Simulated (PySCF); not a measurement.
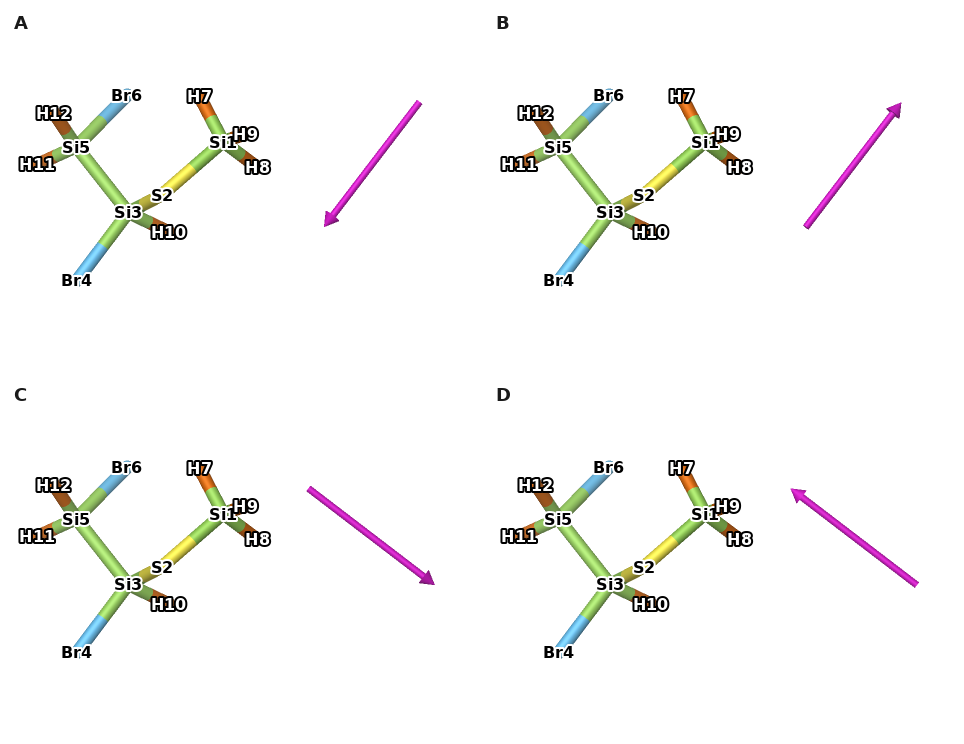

The same molecule four times, each with an arrow. The geometry was computed by an optimisation with GFN2-xTB. No frequency run is at hand to confirm it as a minimum. Properties computed with B3LYP/pcJ-1 (pcSseg-1 on Br), gas phase (PySCF 2.14.0).

### Which arrow points along the dipole moment, from the negative to the positive end?

B. The dipole moment is 1.35 D; it points from the side of Br4 to the side of H7 (the outermost atoms at the two ends).

The geometry is semi-empirical. Around Br, Si such bond lengths and angles can be off by a tenth of an ångström or more and by several degrees, and values that hang on the shape move with them.

The PySCF run behind this (12 atoms in its input) took 4.1 min of wall time on one thread of Arm Neoverse N1, with a peak memory of 1.2 GiB. The host was shared with other jobs, which can slow a run.
